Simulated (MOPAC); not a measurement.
**C$_{3}$H$_{3}$F$_{2}$: frequency calculation (part 1 of 2)**

- system: C$_{3}$H$_{3}$F$_{2}$, multiplicity 2
- method: PM7-HH, ROHF, dispersion built in (MOPAC 23.2.5)

The geometry was optimised with PM7-HH.

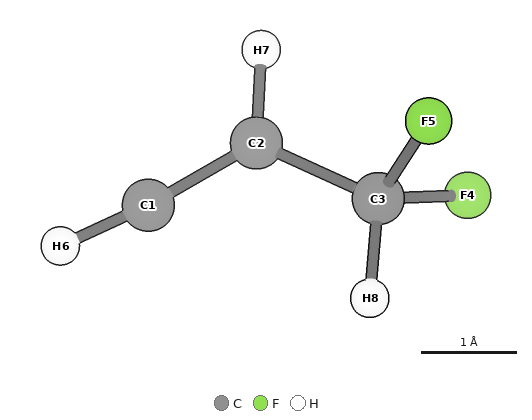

Fig. 1: The structure (ball-and-stick view, seen at a tilt; atoms are numbered from 1 in the order of the input).

Input (job.mop):
```
PM7-HH OPEN(1,1) DOUBLET LET FORCE RHF THERMO(100,1000,300) THREADS=1 AUX(PRECISION=6)
C3H3F2 frequencies

C -1.319165 1 0.849761 1 -0.282449 1
C -0.064950 1 0.466042 1 -0.421265 1
C 0.486814 1 -0.663417 1 0.399241 1
F 1.091070 1 -1.561799 1 -0.404592 1
F 1.518865 1 -0.221588 1 1.146600 1
H -2.271890 1 1.217579 1 -0.245850 1
H 0.611764 1 0.953264 1 -1.126942 1
H -0.270462 1 -1.185217 1 1.058351 1
```

Launched with:
```bash
mopac job.mop
```

What the program printed:
```
MOPAC v23.2.5
PM7-HH CALCULATION RESULTS

 *  PM7        - The PM7 Hamiltonian to be used
 *  DOUBLET    - SPIN STATE DEFINED AS A DOUBLET
 *  RHF        - RESTRICTED HARTREE-FOCK CALCULATION
 *  OPEN(M,N)  - THERE ARE 1 ELECTRONS IN 1 LEVELS
 *  LET        - OVERRIDE SOME SAFETY CHECKS
 *  FORCE      - FORCE CALCULATION SPECIFIED
 *  THREADS=1  - MULTI-THREADING NOT USED
 *  AUX        - OUTPUT AUXILIARY INFORMATION
 *  THERMO     - THERMODYNAMIC QUANTITIES TO BE CALCULATED
PM7-HH OPEN(1,1) DOUBLET LET FORCE RHF THERMO(100,1000,300) THREADS=1 AUX(PRECISION=6)
 C3H3F2 frequencies

   ATOM   CHEMICAL          X               Y               Z
  NUMBER   SYMBOL      (ANGSTROMS)     (ANGSTROMS)     (ANGSTROMS)

     1       C         -1.31916500  *   0.84976100  *  -0.28244900  *
     2       C         -0.06495000  *   0.46604200  *  -0.42126500  *
     3       C          0.48681400  *  -0.66341700  *   0.39924100  *
     4       F          1.09107000  *  -1.56179900  *  -0.40459200  *
     5       F          1.51886500  *  -0.22158800  *   1.14660000  *
     6       H         -2.27189000  *   1.21757900  *  -0.24585000  *
     7       H          0.61176400  *   0.95326400  *  -1.12694200  *
     8       H         -0.27046200  *  -1.18521700  *   1.05835100  *

          CARTESIAN COORDINATES

    NO.       ATOM           X           Y           Z

     1         C         -1.3192      0.8498     -0.2824
     2         C         -0.0649      0.4660     -0.4213
     3         C          0.4868     -0.6634      0.3992
     4         F          1.0911     -1.5618     -0.4046
     5         F          1.5189     -0.2216      1.1466
     6         H         -2.2719      1.2176     -0.2459
     7         H          0.6118      0.9533     -1.1269
     8         H         -0.2705     -1.1852      1.0584

           Empirical Formula: C3 H3 F2  =     8 atoms

      MOLECULAR POINT GROUP   :   C1

 DOUBLET STATE CALCULATION

      THERE ARE   14 DOUBLY FILLED LEVELS

      RHF CALCULATION, NO. OF DOUBLY OCCUPIED LEVELS = 14

                       NO. OF SINGLY OCCUPIED LEVELS =    1

          HEAT OF FORMATION =     -40.025204 KCALS/MOLE

          CARTESIAN COORDINATE DERIVATIVES

   NUMBER  ATOM         X            Y            Z

     1       C     -0.008751    -0.000474     0.002705
     2       C      0.037832    -0.017502     0.011838
     3       C     -0.037448     0.023251     0.021044
     4       F     -0.000999    -0.014237    -0.005419
     5       F     -0.025313     0.005387    -0.011038
     6       H      0.001491    -0.000227    -0.017623
     7       H     -0.004405    -0.002294     0.005923
     8       H      0.037598     0.006105    -0.007433

 DIPOLE           X         Y         Z       TOTAL
 POINT-CHG.    -2.746    -0.253     0.171     2.763
 HYBRID         0.270    -0.153    -0.031     0.312
 SUM           -2.476    -0.406     0.140     2.513

          GRADIENT NORM =   0.08515

          MOLECULAR WEIGHT =   77.05

          ROTATIONAL CONSTANTS IN CM(-1)

          A =    0.33299448   B =    0.12933119   C =    0.10338021

           PRINCIPAL MOMENTS OF INERTIA IN UNITS OF 10**(-40)*GRAM-CM**2

          A =       84.0637   B =      216.4424   C =      270.7748

          ORIENTATION OF MOLECULE IN FORCE CALCULATION

    NO.       ATOM         X         Y         Z

     1          C      -2.0076   -0.8669    0.0278
     2          C      -0.6887   -0.8669    0.0278
     3          C       0.0782    0.4235    0.0278
     4          F       0.9988    0.4100    1.0131
     5          F       0.8525    0.4932   -1.0743
     6          H      -3.0245   -0.9686    0.0270
     7          H      -0.1127   -1.7951    0.0233
     8          H      -0.5594    1.3545    0.1100

    FIRST DERIVATIVES WILL BE USED IN THE CALCULATION OF SECOND DERIVATIVES

          ESTIMATED TIME TO COMPLETE CALCULATION =        0.56 SECONDS

    FOR POINT-GROUP C1   THERE ARE   1 UNIQUE SYMMETRY FUNCTIONS.

 STEP:   1 TIME =     0.02 SECS, INTEGRAL =      0.02 TIME LEFT: 172799.97
 STEP:   2 TIME =     0.02 SECS, INTEGRAL =      0.04 TIME LEFT: 172799.95
 STEP:   3 TIME =     0.02 SECS, INTEGRAL =      0.06 TIME LEFT: 172799.93
 STEP:   4 TIME =     0.02 SECS, INTEGRAL =      0.08 TIME LEFT: 172799.91
 STEP:   5 TIME =     0.02 SECS, INTEGRAL =      0.10 TIME LEFT: 172799.89
 STEP:   6 TIME =     0.02 SECS, INTEGRAL =      0.12 TIME LEFT: 172799.87
 STEP:   7 TIME =     0.02 SECS, INTEGRAL =      0.13 TIME LEFT: 172799.86
 STEP:   8 TIME =     0.02 SECS, INTEGRAL =      0.16 TIME LEFT: 172799.83
 STEP:   9 TIME =     0.02 SECS, INTEGRAL =      0.18 TIME LEFT: 172799.81
 STEP:  10 TIME =     0.02 SECS, INTEGRAL =      0.20 TIME LEFT: 172799.79
 STEP:  11 TIME =     0.02 SECS, INTEGRAL =      0.21 TIME LEFT: 172799.77
 STEP:  12 TIME =     0.02 SECS, INTEGRAL =      0.23 TIME LEFT: 172799.75
 STEP:  13 TIME =     0.02 SECS, INTEGRAL =      0.25 TIME LEFT: 172799.73
 STEP:  14 TIME =     0.02 SECS, INTEGRAL =      0.28 TIME LEFT: 172799.71
 STEP:  15 TIME =     0.02 SECS, INTEGRAL =      0.30 TIME LEFT: 172799.69
 STEP:  16 TIME =     0.02 SECS, INTEGRAL =      0.32 TIME LEFT: 172799.67
 STEP:  17 TIME =     0.02 SECS, INTEGRAL =      0.33 TIME LEFT: 172799.66
 STEP:  18 TIME =     0.02 SECS, INTEGRAL =      0.36 TIME LEFT: 172799.63
 STEP:  19 TIME =     0.02 SECS, INTEGRAL =      0.37 TIME LEFT: 172799.62
 STEP:  20 TIME =     0.02 SECS, INTEGRAL =      0.39 TIME LEFT: 172799.60
 STEP:  21 TIME =     0.02 SECS, INTEGRAL =      0.41 TIME LEFT: 172799.57
 STEP:  22 TIME =     0.02 SECS, INTEGRAL =      0.44 TIME LEFT: 172799.55
 STEP:  23 TIME =     0.02 SECS, INTEGRAL =      0.45 TIME LEFT: 172799.54
 STEP:  24 TIME =     0.02 SECS, INTEGRAL =      0.47 TIME LEFT: 172799.52

(To convert to Hartree/Bohr^2, multiply by (10^(-21) x N x a0^2)/(4.184 x 627.51) =  0.0642)

           FORCE MATRIX IN MILLIDYNES/ANGSTROM

                  C  1       C  2       C  3       F  4       F  5       H  6
 ------------------------------------------------------------------------------
     C    1  63.197724
     C    2  57.980834  62.033920
     C    3   0.872199   3.491002  15.641210
     F    4   0.039718   1.073555   7.088217   8.915498
     F    5   0.038915   1.081842   7.076180   1.209366   8.902808
     H    6   3.995305   0.364397   0.090117   0.017757   0.019395   4.342421
     H    7   0.817252   3.378134   0.698812   0.027580   0.025189   0.047324
     H    8   0.031337   0.600052   3.034083   0.800884   0.800435   0.007103

                  H  7       H  8
 ------------------------------
     H    7   4.297436
     H    8   0.041099   4.068641

          HEAT OF FORMATION =     -40.025204 KCALS/MOLE

          ZERO POINT ENERGY      33.923 KCAL/MOL

           NORMAL COORDINATE ANALYSIS (Total motion = 1 Angstrom)

   Root No.       1         2         3         4         5         6         7         8

                 1 A       2 A       3 A       4 A       5 A       6 A       7 A       8 A

                  50.4     295.0     388.1     410.4     436.1     588.0     845.2     890.6

           1   -0.0007    0.0438   -0.0023    0.0713   -0.0252   -0.0859    0.0006    0.0008
           2   -0.0030    0.0476   -0.0253    0.1265    0.0854   -0.0543    0.0002   -0.0001
           3    0.1159   -0.0008    0.0238    0.0041    0.0026    0.0010   -0.0639    0.0669
           4   -0.0007    0.0436   -0.0025    0.0712   -0.0235   -0.0832    0.0006    0.0007
           5   -0.0004   -0.0820   -0.0002   -0.0144   -0.0838   -0.0071    0.0018    0.0033
           6   -0.0885   -0.0076    0.0942    0.0150    0.0065   -0.0017   -0.0364   -0.1273
           7   -0.0022   -0.0053   -0.0059    0.0291   -0.0211    0.1217   -0.0006   -0.0008
           8    0.0006   -0.0480    0.0037   -0.0030   -0.0794   -0.0976    0.0012    0.0018
           9   -0.0447    0.0015   -0.0686   -0.0162   -0.0056   -0.0097    0.0018    0.0012
          10   -0.0627   -0.0212   -0.0513   -0.0649    0.0207    0.0294    0.0085    0.0127
          11   -0.0052    0.0216   -0.0672   -0.0389    0.0373    0.0526    0.0035    0.0072
          12    0.0122    0.0126   -0.0278    0.0705   -0.0495    0.1065    0.0065    0.0096
          13    0.0654   -0.0282    0.0587   -0.0534    0.0334    0.0100   -0.0089   -0.0134
          14    0.0073    0.0112    0.0740   -0.0066    0.0401    0.0567   -0.0054   -0.0103
          15    0.0036   -0.0074   -0.0195   -0.0749    0.0456   -0.1011    0.0096    0.0138
          16   -0.0005   -0.0010   -0.0155    0.1214    0.0066   -0.0948    0.0005    0.0011
          17   -0.0070    0.5326    0.1215   -0.4168   -0.2916    0.0068   -0.0017    0.0011
          18    0.2641    0.0052   -0.0230   -0.0048   -0.0016    0.0047    0.5664   -0.2487
          19    0.0006    0.0194    0.0070    0.0421   -0.0911   -0.1742    0.0007    0.0037
          20    0.0013   -0.0840    0.0029   -0.0229   -0.1144   -0.0746    0.0005    0.0023
          21   -0.2761   -0.0229    0.4089    0.0721    0.0365    0.0223    0.2767    0.4521
          22   -0.0072   -0.0664   -0.0054    0.0227   -0.1035    0.0922   -0.0006   -0.0016
          23    0.0002   -0.0851    0.0052   -0.0031   -0.1275   -0.0968   -0.0011   -0.0044
          24   -0.0803    0.0026   -0.0826   -0.0205   -0.0035   -0.0041    0.0288    0.0632

   Root No.       9        10        11        12        13        14        15        16

                 9 A      10 A      11 A      12 A      13 A      14 A      15 A      16 A

                1106.2    1208.6    1231.2    1244.4    1395.3    1409.5    2627.3    2698.1

           1    0.0513   -0.0008   -0.0229   -0.0050   -0.0268   -0.0067   -0.0026    0.0055
           2   -0.0140    0.0006    0.0175    0.0062   -0.0025   -0.0003    0.0002   -0.0052
           3   -0.0003   -0.0009   -0.0002   -0.0000   -0.0008    0.0037   -0.0000   -0.0000
           4    0.0473   -0.0008   -0.0220   -0.0055   -0.0252   -0.0062   -0.0005   -0.0253
           5    0.1986   -0.0010    0.0079   -0.0144   -0.0342   -0.0055    0.0007   -0.0283
           6    0.0030    0.0119    0.0012   -0.0009    0.0063   -0.0278   -0.0001   -0.0001
           7    0.0152   -0.0003   -0.0225    0.0193    0.2539    0.0661    0.0329    0.0021
           8   -0.1755    0.0017   -0.0360   -0.0656    0.0700   -0.0014   -0.0474   -0.0052
           9   -0.0072    0.0201   -0.0037   -0.0046   -0.0587    0.2992   -0.0042   -0.0002
          10   -0.0330   -0.0422    0.0168   -0.0242   -0.0573   -0.0773    0.0025    0.0005
          11    0.0032    0.0153   -0.0025    0.0139   -0.0030   -0.0036   -0.0016    0.0001
          12   -0.0323   -0.0264    0.0165   -0.0230   -0.0535   -0.0897    0.0015    0.0003
          13   -0.0269    0.0410    0.0106   -0.0194   -0.0652    0.0445    0.0022    0.0005
          14    0.0001   -0.0139   -0.0007    0.0111   -0.0102    0.0081   -0.0015    0.0001
          15    0.0353   -0.0373   -0.0143    0.0265    0.0858   -0.0741   -0.0020   -0.0004
          16    0.0567   -0.0009   -0.0266   -0.0057   -0.0310   -0.0079   -0.0182    0.4531
          17    0.0263   -0.0003    0.0013   -0.0035   -0.0081   -0.0018   -0.0013    0.0401
          18   -0.0014    0.0053    0.0008    0.0002   -0.0044    0.0222   -0.0000    0.0002
          19   -0.1680    0.0148    0.4968    0.2047    0.1233    0.0475    0.0491   -0.2347
          20    0.0173    0.0094    0.3371    0.1124    0.0794    0.0303   -0.0664    0.3758
          21   -0.0089   -0.0061   -0.0012    0.0015   -0.0204    0.0965   -0.0007    0.0016
          22   -0.1166    0.0311   -0.1814    0.5174   -0.1895   -0.0566   -0.4750   -0.0264
          23   -0.2142   -0.0504   -0.1517    0.2980   -0.2184   -0.0277    0.6795    0.0419
          24    0.0068    0.8311   -0.0094   -0.0013    0.0487   -0.3099    0.0609    0.0035

   Root No.      17        18

                17 A      18 A

                2758.9    4145.8

           1   -0.0207    0.3590
           2   -0.0009    0.0026
           3   -0.0000    0.0000
           4   -0.0380   -0.3476
           5    0.0261    0.0000
           6    0.0001    0.0000
           7   -0.0003    0.0017
           8    0.0049    0.0014
           9    0.0001    0.0001
          10    0.0000    0.0009
          11    0.0003    0.0009
          12    0.0000    0.0007
          13   -0.0000    0.0008
          14    0.0003    0.0008
          15    0.0000   -0.0007
          16    0.4402   -0.2196
          17    0.0402   -0.0246
          18    0.0004   -0.0002
          19    0.2460    0.0352
          20   -0.3798   -0.0523
          21   -0.0018   -0.0003
          22    0.0158   -0.0035
          23   -0.0291   -0.0026
          24   -0.0024   -0.0002

           MASS-WEIGHTED COORDINATE ANALYSIS (NORMAL COORDINATES)

   Root No.       1         2         3         4         5         6         7         8

                 1 A       2 A       3 A       4 A       5 A       6 A       7 A       8 A

                  50.4     295.0     388.1     410.4     436.1     588.0     845.2     890.6

           1   -0.0032    0.2091   -0.0094    0.2609   -0.1152   -0.2829    0.0031    0.0037
           2   -0.0137    0.2273   -0.1050    0.4631    0.3899   -0.1789    0.0011   -0.0003
           3    0.5213   -0.0040    0.0987    0.0151    0.0118    0.0032   -0.3221    0.3166
           4   -0.0032    0.2080   -0.0102    0.2605   -0.1070   -0.2742    0.0029    0.0033
           5   -0.0018   -0.3914   -0.0007   -0.0527   -0.3823   -0.0235    0.0091    0.0156
           6   -0.3981   -0.0363    0.3912    0.0551    0.0298   -0.0056   -0.1835   -0.6028
           7   -0.0100   -0.0253   -0.0244    0.1067   -0.0961    0.4008   -0.0031   -0.0036
           8    0.0027   -0.2290    0.0155   -0.0109   -0.3626   -0.3215    0.0063    0.0084
           9   -0.2008    0.0071   -0.2849   -0.0592   -0.0255   -0.0320    0.0089    0.0055
          10   -0.3546   -0.1270   -0.2678   -0.2990    0.1187    0.1219    0.0542    0.0758
          11   -0.0296    0.1298   -0.3508   -0.1789    0.2144    0.2179    0.0221    0.0428
          12    0.0689    0.0755   -0.1454    0.3247   -0.2843    0.4413    0.0411    0.0571
          13    0.3698   -0.1692    0.3066   -0.2458    0.1916    0.0413   -0.0567   -0.0795
          14    0.0414    0.0670    0.3865   -0.0306    0.2304    0.2348   -0.0345   -0.0614
          15    0.0206   -0.0443   -0.1016   -0.3449    0.2618   -0.4190    0.0606    0.0819
          16   -0.0007   -0.0013   -0.0186    0.1287    0.0088   -0.0904    0.0007    0.0015
          17   -0.0091    0.7365    0.1461   -0.4420   -0.3855    0.0065   -0.0025    0.0015
          18    0.3441    0.0072   -0.0277   -0.0050   -0.0021    0.0045    0.8271   -0.3411
          19    0.0008    0.0268    0.0084    0.0446   -0.1204   -0.1662    0.0011    0.0051
          20    0.0017   -0.1162    0.0035   -0.0243   -0.1512   -0.0711    0.0008    0.0032
          21   -0.3598   -0.0317    0.4918    0.0765    0.0483    0.0213    0.4041    0.6201
          22   -0.0094   -0.0918   -0.0065    0.0241   -0.1368    0.0880   -0.0009   -0.0022
          23    0.0003   -0.1177    0.0063   -0.0032   -0.1685   -0.0924   -0.0016   -0.0060
          24   -0.1046    0.0036   -0.0994   -0.0218   -0.0047   -0.0039    0.0421    0.0867

   Root No.       9        10        11        12        13        14        15        16

                 9 A      10 A      11 A      12 A      13 A      14 A      15 A      16 A

                1106.2    1208.6    1231.2    1244.4    1395.3    1409.5    2627.3    2698.1
```

Run time: the MOPAC run behind this (8 atoms in its input) took 0.53 s of wall time on one thread of Arm Neoverse N1. The host was shared with other jobs.
